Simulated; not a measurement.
# Relaxation around P on the Si site in SiC

P on the Si site in SiC, a crystal with space group F4̄3m: charge state −1, in a supercell of 54 atoms. The atoms were relaxed with PBE.

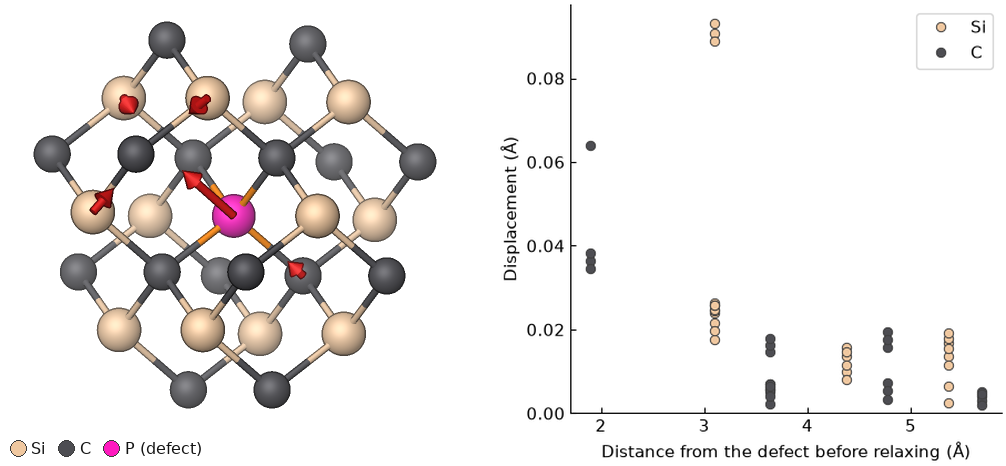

Left: the surroundings of the defect before relaxing, with arrows 7 times as long as the displacements. Right: how far each other atom moves.

The nearest neighbours of the P atom are four C. Some of them move toward it and others away: C from 1.90 Å to 1.80–2.04 Å. P itself leaves the site's centre by 0.20 Å. The largest displacement of another atom is 0.09 Å; beyond 4.6 Å, half the shortest distance between a defect and its periodic image, no atom moves by more than 0.02 Å.

Measured cost: 17 s on 4 threads of Arm Neoverse V2, shared host (relaxation of atoms, PBE, Si26PC27, 54 atoms, charge -1, k-mesh 1×1×1, cutoff 420 eV).
